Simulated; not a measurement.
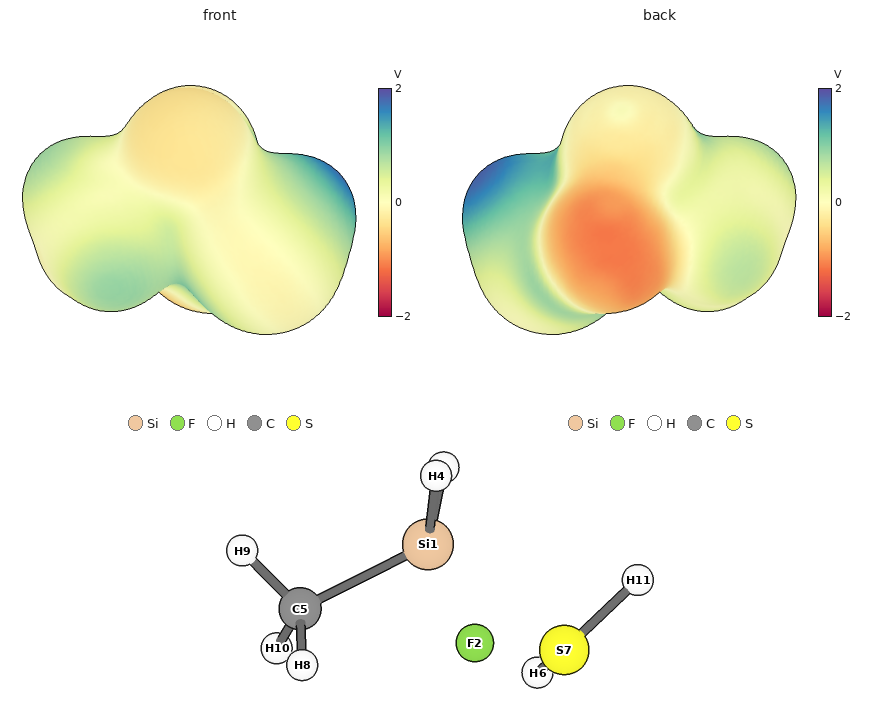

The picture shows: CH5Si···F···H2S. The electrostatic potential painted on the density surface at 0.002 e/bohr³, seen from the front and from behind; the colour scale runs from red (negative) to blue (positive). The bare structure is drawn below in the same view.

A transition-state structure; geometry: PBE0-D4/def2-TZVP.

Method: RKS PBE0-D4/def2-TZVPP.

```xyz
11

Si   -0.4047    0.1200   -0.4536
F     1.4845    0.3742   -0.7286
H    -0.4907    0.2390   -1.9317
H    -1.8026    0.5087   -0.0672
C    -0.1637   -1.5555    0.3167
H     1.4031    1.2725    0.1345
S     0.3630    1.8799    1.0662
H    -0.0817   -1.4680    1.4034
H    -1.0420   -2.1718    0.1066
H     0.7297   -2.0531   -0.0591
H     0.0052    2.8543    0.2129
```

Describe the electrostatic potential map.

Answer. The most negative region (about −1.1 V, or −25 kcal/mol for a unit charge) lies over F2, the most positive (about +1.8 V, or +42 kcal/mol for a unit charge) over H11.

Time and hardware: the PBE0-D4/def2-TZVPP run behind this (11 atoms in its input) took 2.3 s on 4 threads of Arm Neoverse V2. Command: `dft run in.yaml --threads 4 --pin off --events-out ev --progress --plain --max-ram 9574MiB`. The host was shared with other jobs. The program was a development build.
